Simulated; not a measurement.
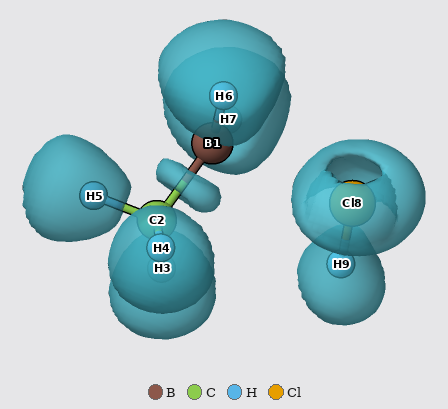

Figure. CH$_{5}$B···HCl. Isosurface of the ELF at 0.85 (cyan), seen across its widest extent. Core shells and regions of very low density are left out.

The calculation used RKS PBE/def2-SVP.

```xyz
9

B     0.0097   -0.0123    0.3450
C     0.1064    0.3611    1.8713
H    -0.7787    0.1001    2.4881
H     1.0300    0.0190    2.3796
H     0.1522    1.4781    1.8706
H     1.0180   -0.0108   -0.3439
H    -1.0636    0.0282   -0.2362
Cl    0.0146   -2.5357    0.4435
H    -0.9226   -2.6145    1.3417
```

Where are the electrons localised?

At this value the surface marks out one region between bonded B–C atoms (shared pairs), six regions around hydrogen nuclei and one ring or bowl of non-bonding electrons around Cl.

Values along some short contacts:
B1···Cl8 (2.53 Å): the ELF peaks at about 0.90 in the valence shell of Cl, 0.9 Å from its nucleus, and is about 0.50 at the midpoint. C–B (1.57 Å): the ELF peaks at about 1 between the atoms, as expected for a covalent bond.

Timing: the PBE/def2-SVP relaxation behind this (9 atoms in its input) took 35 s of wall time on one thread of Arm Neoverse V2, with a peak memory of 0.13 GiB. The host was shared, and the program was a development build.
